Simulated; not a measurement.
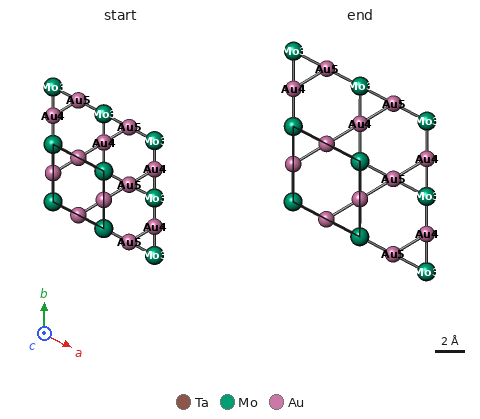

The structure of a crystal of TaMo2Au2 (a generated structure, set up in Cmmm) (coarse preliminary run) before (left) and after (right) a relaxation, at one scale.

A ball-and-stick model of the cell of the calculation, repeated 2 × 2 × 1 with one cell outlined, seen along the c axis.

All numbers below come from DFT PBE, scalar-relativistic, plane waves, PAW. (plane-wave cutoff 420 eV; k-point mesh 6 × 6 × 2; occupations gaussian; smearing width 0.1 eV; no spin polarisation; cell and atoms relaxed; force threshold 0.04 eV/Å; at most 70 steps)

Describe what moved and what it gained.

Answer. After 11 accepted moves (13 points after the start) the energy has fallen by 26.652 eV per cell of the calculation. Largest force component: 0.34 eV/Å at the start, 0.008 eV/Å at the end. The pressure goes from 137.43 to −0.02 GPa. At 2 points the geometry stayed and the basis and grid were re-selected for the new cell (energy shift of 0.725 eV per cell of the calculation at most each time). The largest moves relative to the cell, 0.024 Å, are those of Mo atoms. Au and Ta stay in place. The drawn cell changes as follows: a = b 3.962 → 5.200 Å (+31.2 %), c 7.619 → 7.397 Å (−2.9 %), γ 117.9° → 117.5°; the volume changes by +67.8 %. Near-neighbour distances that change, for instance: Au–Au 2.045 → 2.697 Å, Au–Ta 1.981 → 2.600 Å, Mo–Ta 2.833 → 2.726 Å, Mo–Mo 1.953 → 1.944 Å. The space group stays Cmmm (No. 65).

Limits of the set-up: the k-point mesh may be coarse for a cell with partly filled bands.

The PBE cell relaxation behind this (5 atoms in its input) took 4.6 min on one thread of Arm Neoverse N1, with a peak memory of 0.52 GiB. The command was `dft run input.yaml --threads 1 --pin off --max-ram 2560MiB --backend cpu --events-out ev --progress --plain --runs-dir out`. The host was shared, so the time is rough. The program was a development build.
